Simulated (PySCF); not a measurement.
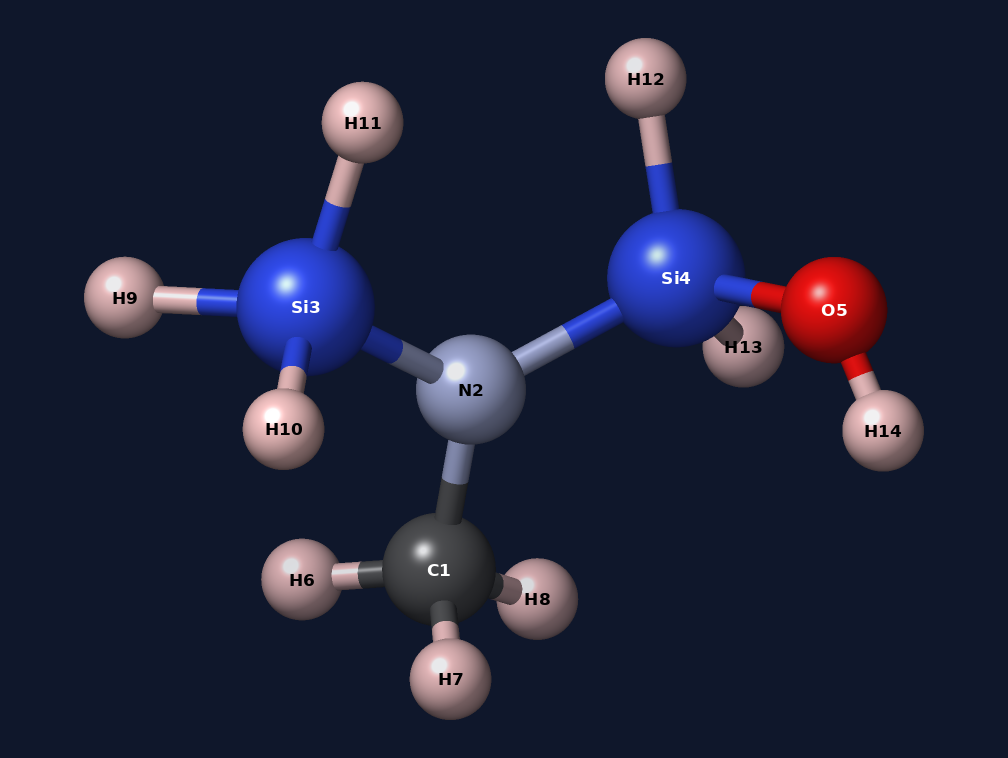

Computed geometry: PBE0-D3(BJ)/def2-SVP optimisation. No frequency run is at hand to confirm it as a minimum. Level of theory: delta-SCF UKS SCAN, pcX-2 on the ionised atom, pcseg-1 elsewhere, spin-free X2C (PySCF 2.14.0).

Give the core-electron binding energies (to vacuum; p and d levels without spin–orbit splitting) of C1 1s, N2 1s, Si3 1s, Si3 2p, Si4 1s, Si4 2p, O5 1s.

| atom | level | binding energy (eV) |
| --- | --- | --- |
| C1 | 1s | 291.8 |
| N2 | 1s | 404.1 |
| Si3 | 1s | 1846.8 |
| Si3 | 2p | 107.2 |
| Si4 | 1s | 1847.3 |
| Si4 | 2p | 107.5 |
| O5 | 1s | 538.4 |

The PySCF run behind this (14 atoms in its input) took 36 s (wall time) on one thread of Arm Neoverse V2, with a peak memory of 0.66 GiB. The host was shared, so the time is rough.
